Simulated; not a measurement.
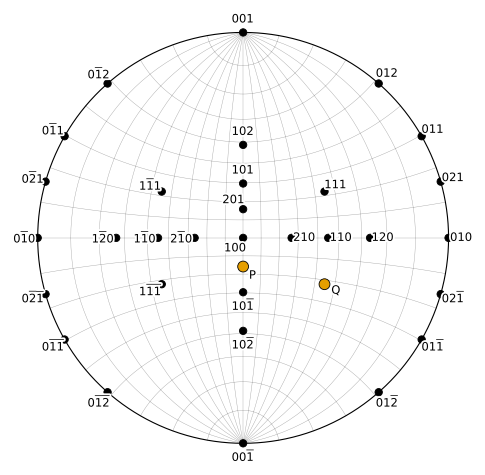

For CuAt, the end point of a relaxation at fixed volume with DFT PBEsol, scalar-relativistic, plane waves, PAW; the starting structure was generated, so it need not be a known form of this composition: stereographic projection of plane normals (upper hemisphere) centred on (1 0 0). Symmetry computed with spglib at a tolerance of 0.002 Å; standard conventional cell.

a = 4.095 Å, b = 4.095 Å, c = 7.191 Å, α = 90.00°, β = 90.00°, γ = 90.00°.

Index the poles marked P, Q.

Answer. P is (2 0 −1), 15.9° from the centre; Q is (1 1 −1), 49.0° from the centre.

What is the angle between the normals of (1 0 2) and (0 −1 2), and what are their d_hkl = 1/|g|?

Answer. 55.6°; d = 2.702 Å and 2.702 Å.

Timing: the PBEsol fixed-volume relaxation behind this (4 atoms in its input) needed 51 s of wall time on 4 threads (processor not recorded). The program was a development build.
